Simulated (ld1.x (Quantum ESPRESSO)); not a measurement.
## Run report: Ti, pseudopotential generation

- system: titanium (Ti, Z = 22), core [Ne], reference valence 3s2 3p6 3d3 4s1 4p0, valence charge 12.
- method: PAW potential, LDA (PZ), non-relativistic, made with ld1.x (Quantum ESPRESSO) 7.5

### Input
```
 &input
   title='Ti', zed=22., rel=0, dft='PZ', iswitch=3,
   config='[Ar] 3d3 4s1 4p0',
   nld=3, rlderiv=2.65, eminld=-6.0, emaxld=5.0, deld=0.02
 /
 &inputp
   pseudotype=3, lpaw=.true., tm=.true., lloc=-1, rcloc=1.95,
   nlcc=.false.,
   which_augfun='PSQ', rmatch_augfun_nc=.true.,
   file_pseudopw='Ti.UPF', file_wfcaegen='ae.wfc', file_wfcncgen='nc.wfc', file_beta='beta', file_chi='chi', file_wfcusgen='us.wfc'
 /
6
3S  1  0   2.00   0.00  1.85  2.20  0.0
4S  2  0   1.00   0.00  1.85  2.20  0.0
3P  2  1   6.00   0.00  1.55  2.00  0.0
4P  3  1   0.00   0.00  1.55  2.00  0.0
3D  3  2   3.00   0.00  1.75  2.45  0.0
3D  3  2   0.00   0.45  1.75  2.45  0.0
 &test
   configts(1)='3s2 3p6 3d3 4s1 4p0'
 /
```

### Input of the test run
```
 &input
   title='Ti', zed=22., rel=0, dft='PZ', iswitch=2,
   config='[Ar] 3d3 4s1 4p0'
 /
 &test
   file_pseudo='Ti.UPF', nconf=10,
   configts(1)='3s2 3p6 3d3 4s1 4p0',
   configts(2)='3s2 3p6 3d2 4s2 4p0',
   configts(3)='3s2 3p6 3d2 4s1 4p0',
   configts(4)='3s2 3p6 3d2 4s0 4p0',
   configts(5)='3s2 3p6 3d1 4s0 4p0',
   configts(6)='3s2 3p6 3d2 4s0 4p2',
   configts(7)='3s2 3p6 3d0 4s0 4p0',
   configts(8)='3s2 3p6 3d1 4s2 4p1',
   configts(9)='3s2 3p6 3d3 4s1 4p0', lsdts(9)=1,
   configts(10)='3s2 3p6 3d2 4s2 4p0', lsdts(10)=1
 /
```

Hardware: 1 CPU thread, shared host.

Run as:
```bash
ld1.x < Ti.in > Ti.out
```

### Output
```
     Program LD1 v.7.5
     --------------------------- All-electron run ----------------------------

     Ti

     atomic number is 22.00
     dft =PZ   lsd =0 sic =0 latt =0  beta=0.20 tr2=1.0E-14
     Exchange-correlation= PZ
                           (   1   1   0   0   0   0   0)
     mesh =1177 r(mesh) = 100.37945 a.u. xmin = -7.00 dx = 0.01250
     1 Ry =  13.60569312 eV

     n l     nl                  e(Ry)          e(Ha)          e(eV)
     1 0     1S 1( 2.00)      -354.3088      -177.1544     -4820.6169
     2 0     2S 1( 2.00)       -38.6272       -19.3136      -525.5501
     2 1     2P 1( 6.00)       -32.2865       -16.1433      -439.2805
     3 0     3S 1( 2.00)        -4.2636        -2.1318       -58.0091
     3 1     3P 1( 6.00)        -2.6039        -1.3019       -35.4278
     3 2     3D 1( 3.00)        -0.1576        -0.0788        -2.1440
     4 0     4S 1( 1.00)        -0.2800        -0.1400        -3.8097
     4 1     4P 1( 0.00)        -0.0872        -0.0436        -1.1866

     final scf error:  3.4E-15 reached in  25 iterations

     Etot =   -1694.466769 Ry,    -847.233385 Ha,  -23054.394873 eV

     Ekin =    1692.018963 Ry,     846.009482 Ha,   23021.090769 eV
     Encl =   -4022.381520 Ry,   -2011.190760 Ha,  -54727.288579 eV
     Eh   =     715.786903 Ry,     357.893452 Ha,    9738.776944 eV
     Exc  =     -79.891116 Ry,     -39.945558 Ha,   -1086.974007 eV

     normalization and overlap integrals

     s(1S/1S) =  1.000000  <r> =   0.0703  <r2> =    0.0066  r(max) =   0.0460
     s(2S/2S) =  1.000000  <r> =   0.3285  <r2> =    0.1276  r(max) =   0.2716
     s(2P/2P) =  1.000000  <r> =   0.2913  <r2> =    0.1046  r(max) =   0.2196
     s(3S/3S) =  1.000000  <r> =   1.0227  <r2> =    1.2099  r(max) =   0.8794
     s(3P/3P) =  1.000000  <r> =   1.1027  <r2> =    1.4400  r(max) =   0.9016
     s(3D/3D) =  1.000000  <r> =   1.9165  <r2> =    5.3464  r(max) =   1.0090
     s(4S/4S) =  1.000000  <r> =   3.7366  <r2> =   16.1920  r(max) =   3.0312
     s(4P/4P) =  1.000000  <r> =   5.3065  <r2> =   33.3101  r(max) =   4.1953

     ------------------------ End of All-electron run ------------------------

     --------------------- Generating PAW atomic setup --------------------

      Generating local potential from pseudized AE potential:
      Matching radius rcloc =   1.9500

      Local pseudo, rcloc= 1.933 Estimated cut-off energy=     6.59 Ry

      Computing core charge for PAW:

       r > 0.52 : true rho core
       r < 0.52 : rho core = a sin(br)/r    a=  22.98  b=   5.12

      Integrated core pseudo-charge :   3.07
      Wfc-us  3S rcutus= 2.190  Estimated cut-off energy=    11.93 Ry
      Wfc-us  4S rcutus= 2.190  Estimated cut-off energy=    24.63 Ry
      Wfc-us  3P rcutus= 1.982  Estimated cut-off energy=    21.68 Ry
      Wfc-us  4P rcutus= 1.982  Estimated cut-off energy=    41.07 Ry
      Wfc-us  3D rcutus= 2.420  Estimated cut-off energy=    19.64 Ry
      Wfc-us  3D rcutus= 2.420  Estimated cut-off energy=    32.84 Ry

     Required augmentation: PSQ   radius:    2.450000

     Q pseudized with Bessel functions
     Expected ecutrho=     180.2639 due to l1=  1   l2=  2

     Estimated PAW energy = -178.665170 Ryd

     The PAW screened D coefficients
    -1.91395     1.22658     0.00000     0.00000     0.00000     0.00000
     1.22658     0.70842     0.00000     0.00000     0.00000     0.00000
     0.00000     0.00000    -2.15055    -0.19780     0.00000     0.00000
     0.00000     0.00000    -0.19780    -0.31953     0.00000     0.00000
     0.00000     0.00000     0.00000     0.00000    -0.46562    -0.27902
     0.00000     0.00000     0.00000     0.00000    -0.27902    -0.30696

     The PAW descreened D coefficients (US)
     0.88529    -0.35568     0.00000     0.00000     0.00000     0.00000
    -0.35568    -1.76068     0.00000     0.00000     0.00000     0.00000
     0.00000     0.00000     0.80361    -0.42436     0.00000     0.00000
     0.00000     0.00000    -0.42436    -6.92789     0.00000     0.00000
     0.00000     0.00000     0.00000     0.00000     1.85480     1.95529
     0.00000     0.00000     0.00000     0.00000     1.95529     0.75735

     ------------------- End of pseudopotential generation -------------------

     --------------------------- All-electron run ----------------------------

     Ti

     atomic number is 22.00
     dft = SLA  PZ   NOGX NOGC   lsd =0 sic =0 latt =0  beta=0.20 tr2=1.0E-14
     Exchange-correlation=  SLA  PZ   NOGX NOGC
                           (   1   1   0   0   0   0   0)
     mesh =1177 r(mesh) = 100.37945 a.u. xmin = -7.00 dx = 0.01250
     1 Ry =  13.60569312 eV

     n l     nl                  e(Ry)          e(Ha)          e(eV)
     1 0     1S 1( 2.00)      -354.3088      -177.1544     -4820.6169
     2 0     2S 1( 2.00)       -38.6272       -19.3136      -525.5501
     2 1     2P 1( 6.00)       -32.2865       -16.1433      -439.2805
     3 0     3S 1( 2.00)        -4.2636        -2.1318       -58.0091
     3 1     3P 1( 6.00)        -2.6039        -1.3019       -35.4278
     3 2     3D 1( 3.00)        -0.1576        -0.0788        -2.1440
     4 0     4S 1( 1.00)        -0.2800        -0.1400        -3.8097
     4 1     4P 1( 0.00)        -0.0872        -0.0436        -1.1866

     final scf error:  3.4E-15 reached in  25 iterations

     Etot =   -1694.466769 Ry,    -847.233385 Ha,  -23054.394873 eV

     Ekin =    1692.018963 Ry,     846.009482 Ha,   23021.090769 eV
     Encl =   -4022.381520 Ry,   -2011.190760 Ha,  -54727.288579 eV
     Eh   =     715.786903 Ry,     357.893452 Ha,    9738.776944 eV
     Exc  =     -79.891116 Ry,     -39.945558 Ha,   -1086.974007 eV

     normalization and overlap integrals

     s(1S/1S) =  1.000000  <r> =   0.0703  <r2> =    0.0066  r(max) =   0.0460
     s(2S/2S) =  1.000000  <r> =   0.3285  <r2> =    0.1276  r(max) =   0.2716
     s(2P/2P) =  1.000000  <r> =   0.2913  <r2> =    0.1046  r(max) =   0.2196
     s(3S/3S) =  1.000000  <r> =   1.0227  <r2> =    1.2099  r(max) =   0.8794
     s(3P/3P) =  1.000000  <r> =   1.1027  <r2> =    1.4400  r(max) =   0.9016
     s(3D/3D) =  1.000000  <r> =   1.9165  <r2> =    5.3464  r(max) =   1.0090
     s(4S/4S) =  1.000000  <r> =   3.7366  <r2> =   16.1920  r(max) =   3.0312
     s(4P/4P) =  1.000000  <r> =   5.3065  <r2> =   33.3101  r(max) =   4.1953

     ------------------------ End of All-electron run ------------------------

     Computing logarithmic derivative in   2.65841
     Computing logarithmic derivative in   2.65841
     Computing the partial wave expansion
     R is outside the sphere for l=    0 j= 0.00
     R is outside the sphere for l=    0 j= 0.00
     R is outside the sphere for l=    1 j= 0.00
     R is outside the sphere for l=    1 j= 0.00
     R is outside the sphere for l=    2 j= 0.00
     R is outside the sphere for l=    2 j= 0.00

     ---------------------- Testing the pseudopotential ----------------------

     Ti

     atomic number is 22.00   valence charge is 12.00
     dft = SLA  PZ   NOGX NOGC   lsd =0 sic =0 latt =0  beta=0.20 tr2=1.0E-14
     mesh =1177 r(mesh) = 100.37945 xmin = -7.00 dx = 0.01250

     n l     nl             e AE (Ry)        e PS (Ry)    De AE-PS (Ry)
     1 0     3S   1( 2.00)       -4.26359       -4.26359       -0.00000
     2 1     3P   1( 6.00)       -2.60390       -2.60389       -0.00000
     3 2     3D   1( 3.00)       -0.15758       -0.15757       -0.00000
     2 0     4S   1( 1.00)       -0.28001       -0.28000       -0.00000
     3 1     4P   1( 0.00)       -0.08721       -0.08721       -0.00000

     eps = 4.2E-16  iter =  6

     Etot =   -1694.466769 Ry,    -847.233385 Ha,  -23054.394873 eV
     Etotps =  -178.665169 Ry,     -89.332585 Ha,   -2430.863466 eV

     Ekin =     136.733563 Ry,      68.366782 Ha,    1860.354901 eV
     Encl =    -330.968001 Ry,    -165.484000 Ha,   -4503.049049 eV
     Ehrt =      95.460388 Ry,      47.730194 Ha,    1298.804744 eV
     Ecxc =     -79.891120 Ry,     -39.945560 Ha,   -1086.974061 eV

     ---------------------- End of pseudopotential test ----------------------
```

### Output of the test run (extracts)
```
     ---------------------- Testing the pseudopotential ----------------------

     Ti

     atomic number is 22.00   valence charge is 12.00
     dft =SLA  PZ   NOGX NOGC   lsd =0 sic =0 latt =0  beta=0.20 tr2=1.0E-14
     mesh =1177 r(mesh) = 100.37945 xmin = -7.00 dx = 0.01250

     n l     nl             e AE (Ry)        e PS (Ry)    De AE-PS (Ry)
     1 0     3S   1( 2.00)       -4.26359       -4.26359       -0.00000
     2 1     3P   1( 6.00)       -2.60390       -2.60389       -0.00000
     3 2     3D   1( 3.00)       -0.15758       -0.15757       -0.00000
     2 0     4S   1( 1.00)       -0.28001       -0.28000       -0.00000
     3 1     4P   1( 0.00)       -0.08721       -0.08721       -0.00000

     eps = 4.2E-16  iter =  6

     Etot =   -1694.466769 Ry,    -847.233385 Ha,  -23054.394873 eV
     Etotps =  -178.665169 Ry,     -89.332585 Ha,   -2430.863466 eV

     Ekin =     136.733563 Ry,      68.366782 Ha,    1860.354901 eV
     Encl =    -330.968001 Ry,    -165.484000 Ha,   -4503.049049 eV
     Ehrt =      95.460388 Ry,      47.730194 Ha,    1298.804744 eV
     Ecxc =     -79.891120 Ry,     -39.945560 Ha,   -1086.974061 eV

     ---------------------- End of pseudopotential test ----------------------

     ---------------------- Testing the pseudopotential ----------------------

     Ti

     atomic number is 22.00   valence charge is 12.00
     dft =SLA  PZ   NOGX NOGC   lsd =0 sic =0 latt =0  beta=0.20 tr2=1.0E-14
     mesh =1177 r(mesh) = 100.37945 xmin = -7.00 dx = 0.01250

     n l     nl             e AE (Ry)        e PS (Ry)    De AE-PS (Ry)
     1 0     3S   1( 2.00)       -4.51527       -4.51670        0.00143
     2 1     3P   1( 6.00)       -2.84521       -2.84759        0.00238
     3 2     3D   1( 2.00)       -0.33971       -0.34043        0.00072
     2 0     4S   1( 2.00)       -0.33478       -0.33437       -0.00042
     3 1     4P   1( 0.00)       -0.11422       -0.14140        0.02718  !

     eps = 3.5E-15  iter = 20

     Etot =   -1694.532817 Ry,    -847.266409 Ha,  -23055.293498 eV
     Etotps =  -178.730121 Ry,     -89.365060 Ha,   -2431.747177 eV
     dEtot_ae =      -0.066048 Ry
     dEtot_ps =      -0.064952 Ry,   Delta E=      -0.001096 Ry

     Ekin =     136.081873 Ry,      68.040936 Ha,    1851.488201 eV
     Encl =    -328.089953 Ry,    -164.044977 Ha,   -4463.891221 eV
     Ehrt =      92.871643 Ry,      46.435821 Ha,    1263.583072 eV
     Ecxc =     -79.593683 Ry,     -39.796842 Ha,   -1082.927230 eV

     ---------------------- End of pseudopotential test ----------------------

     ---------------------- Testing the pseudopotential ----------------------

     Ti

     atomic number is 22.00   valence charge is 12.00
     dft =SLA  PZ   NOGX NOGC   lsd =0 sic =0 latt =0  beta=0.20 tr2=1.0E-14
     mesh =1177 r(mesh) = 100.37945 xmin = -7.00 dx = 0.01250

     n l     nl             e AE (Ry)        e PS (Ry)    De AE-PS (Ry)
     1 0     3S   1( 2.00)       -5.05523       -5.05658        0.00135
     2 1     3P   1( 6.00)       -3.38506       -3.38728        0.00222
     3 2     3D   1( 2.00)       -0.86609       -0.86669        0.00060
     2 0     4S   1( 1.00)       -0.77316       -0.77291       -0.00025
     3 1     4P   1( 0.00)       -0.49799       -0.54126        0.04327  !

     eps = 6.7E-15  iter = 18

     Etot =   -1693.983528 Ry,    -846.991764 Ha,  -23047.820036 eV
     Etotps =  -178.181221 Ry,     -89.090610 Ha,   -2424.279010 eV
     dEtot_ae =       0.483242 Ry
     dEtot_ps =       0.483949 Ry,   Delta E=      -0.000707 Ry

     Ekin =     135.561186 Ry,      67.780593 Ha,    1844.403902 eV
     Encl =    -321.234489 Ry,    -160.617244 Ha,   -4370.617871 eV
     Ehrt =      86.748484 Ry,      43.374242 Ha,    1180.273251 eV
     Ecxc =     -79.256403 Ry,     -39.628201 Ha,   -1078.338292 eV

     ---------------------- End of pseudopotential test ----------------------

     ---------------------- Testing the pseudopotential ----------------------

     Ti

     atomic number is 22.00   valence charge is 12.00
     dft =SLA  PZ   NOGX NOGC   lsd =0 sic =0 latt =0  beta=0.20 tr2=1.0E-14
     mesh =1177 r(mesh) = 100.37945 xmin = -7.00 dx = 0.01250

     n l     nl             e AE (Ry)        e PS (Ry)    De AE-PS (Ry)
     1 0     3S   1( 2.00)       -5.68750       -5.69208        0.00458
     2 1     3P   1( 6.00)       -4.01591       -4.02096        0.00506  !
     3 2     3D   1( 2.00)       -1.47366       -1.47671        0.00305
     2 0     4S   1( 0.00)       -1.23495       -1.23662        0.00167
     3 1     4P   1( 0.00)       -0.90492       -0.94316        0.03824  !

     eps = 5.9E-15  iter = 19

     Etot =   -1692.976801 Ry,    -846.488400 Ha,  -23034.122815 eV
     Etotps =  -177.174089 Ry,     -88.587044 Ha,   -2410.576281 eV
     dEtot_ae =       1.489969 Ry
     dEtot_ps =       1.491081 Ry,   Delta E=      -0.001112 Ry

     Ekin =     134.655876 Ry,      67.327938 Ha,    1832.086529 eV
     Encl =    -313.042185 Ry,    -156.521093 Ha,   -4259.155908 eV
     Ehrt =      80.117417 Ry,      40.058708 Ha,    1090.052985 eV
     Ecxc =     -78.905196 Ry,     -39.452598 Ha,   -1073.559887 eV

     ---------------------- End of pseudopotential test ----------------------

     ---------------------- Testing the pseudopotential ----------------------

     Ti

     atomic number is 22.00   valence charge is 12.00
     dft =SLA  PZ   NOGX NOGC   lsd =0 sic =0 latt =0  beta=0.20 tr2=1.0E-14
     mesh =1177 r(mesh) = 100.37945 xmin = -7.00 dx = 0.01250

     n l     nl             e AE (Ry)        e PS (Ry)    De AE-PS (Ry)
     1 0     3S   1( 2.00)       -6.90025       -8.99846        2.09821  !
     2 1     3P   1( 6.00)       -5.20586       -5.20586        0.00000
     3 2     3D   1( 1.00)       -2.58152       -2.70266        0.12114  !
     2 0     4S   1( 0.00)       -1.92188       -1.92188        0.00000
     3 1     4P   1( 0.00)       -1.51868       -1.51868        0.00000

     eps = 2.6E-22  iter =  6

     Etot =   -1690.966789 Ry,    -845.483395 Ha,  -23006.775218 eV
     Etotps =  -114.063225 Ry,     -57.031612 Ha,   -1551.909233 eV
     dEtot_ae =       3.499980 Ry
     dEtot_ps =      64.601945 Ry,   Delta E=     -61.101965 Ry

     Ekin =     -51.934731 Ry,     -25.967366 Ha,    -706.608017 eV
     Encl =       0.000000 Ry,       0.000000 Ha,       0.000000 eV
     Ehrt =       0.000000 Ry,       0.000000 Ha,       0.000000 eV
     Ecxc =     -62.128493 Ry,     -31.064247 Ha,    -845.301215 eV

     ---------------------- End of pseudopotential test ----------------------
```

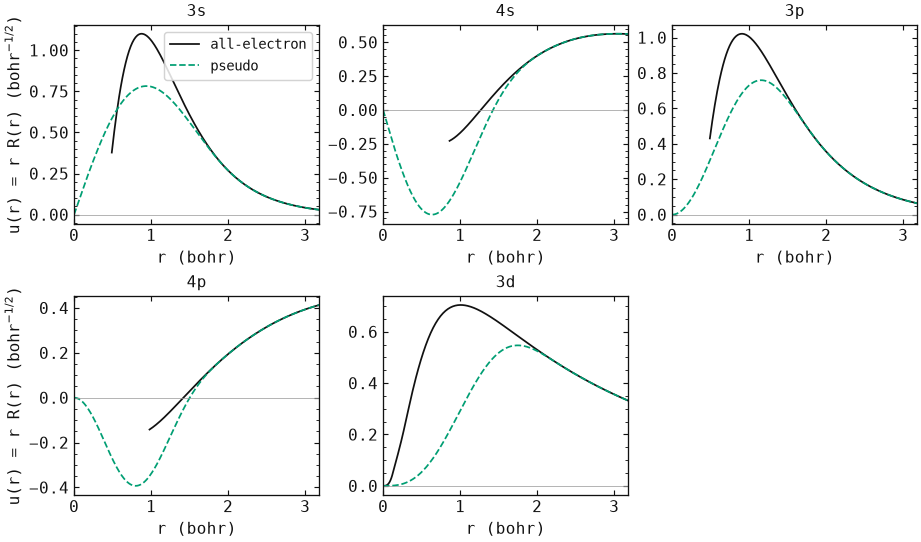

Pseudo-waves (dashed) against the all-electron radial functions (solid). The innermost oscillations of some all-electron curves aren't drawn. Reference configuration 3s2 3p6 3d3 4s1 4p0.

- Matching radii: 3s at 2.20 bohr; 4s at 2.20 bohr; 3p at 2.00 bohr; 4p at 2.00 bohr; 3d at 2.45 bohr. The curves merge smoothly, so the plot gives these only roughly.
- Nodes of the pseudo-waves: 3s has no node; 4s has a node at about 1.4 bohr; 3p has no node; 4p has a node at about 1.5 bohr; 3d has no node. A node in 4s and 4p is allowed, since a lower shell of the same l is also in the valence. The potential isn't sound: its overlap operator has a negative eigenvalue, -0.55. The s channel couldn't be tested for ghost states or cutoffs, since the overlap operator isn't positive definite there.

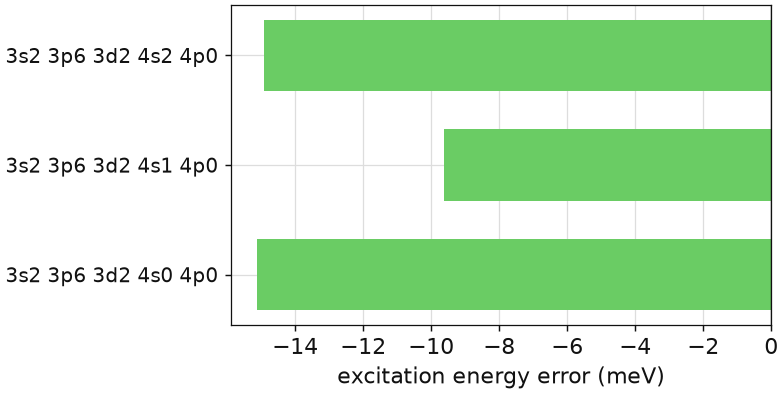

Errors, all-electron minus pseudo, of the energies of valence configurations relative to the unpolarised reference 3s2 3p6 3d3 4s1 4p0. Not all tests gave a result: test run stopped at test 5 of 9 (negative rho), 1 before it not solved.

- Worst configuration: 3s2 3p6 3d2 4s0 4p0 (charge +2): the error is -15 meV on an all-electron energy of +20.27 eV relative to the reference, or 0.075 %.
- Configurations within 10 meV and within 50 meV: 1 and 3 of 3.
- Errors in meV: 3s2 3p6 3d2 4s2 4p0: -15; 3s2 3p6 3d2 4s1 4p0: -9.6; 3s2 3p6 3d2 4s0 4p0: -15.

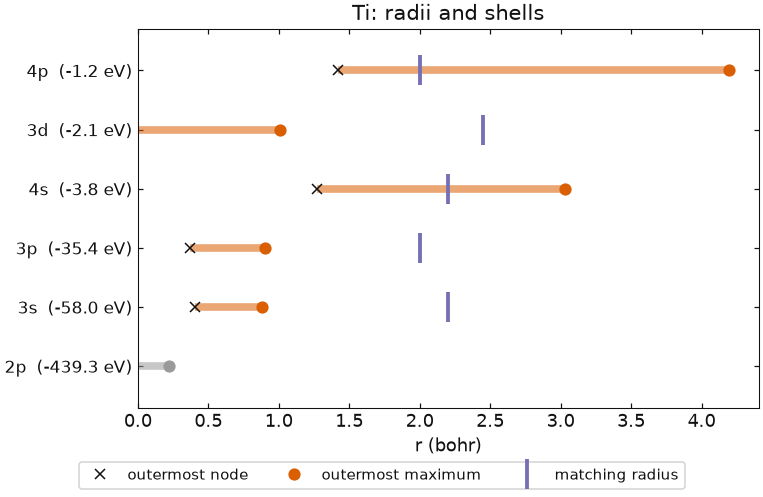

Outer shells of the all-electron reference atom: each bar runs from the outermost node (or the nucleus) to the outermost maximum of u(r); the tick is the radius chosen for the pseudo-wave. Shells without a tick have no pseudo-wave of their own. Levels, nodes and maxima are from ld1.x, non-relativistic.

- Radii against the shells: 3s: 2.20 bohr, outside the maximum; 3p: 2.00 bohr, outside the maximum; 4s: 2.20 bohr, between node and maximum; 3d: 2.45 bohr, outside the maximum; 4p: 2.00 bohr, between node and maximum.

### Results in brief

- outcome: generated, but the overlap operator is not positive, so unusable
- configuration tests: test run stopped at test 5 of 9 (negative rho), 1 before it not solved
- lowest eigenvalue of the overlap operator S in a Bessel basis (separate test): -0.55 (s channel); it is negative, so in a basis up to 400 Ry S is not positive definite
- density cutoff estimated by the generator: 180 Ry
- largest excitation error among the tests solved: -15 meV (all-electron minus pseudo) for 3s2 3p6 3d2 4s0 4p0
- range over which the phases arctan(r u′/u) at the test radius agree within 0.05 rad (a looser test near the poles than one of phase shifts): p: up to about 4.2 Ry; d: over the whole range computed; s: not judged
- wall time: 1.4 s

### Remarks

The s channel couldn't be tested for ghost states or cutoffs, since the overlap operator isn't positive definite there.
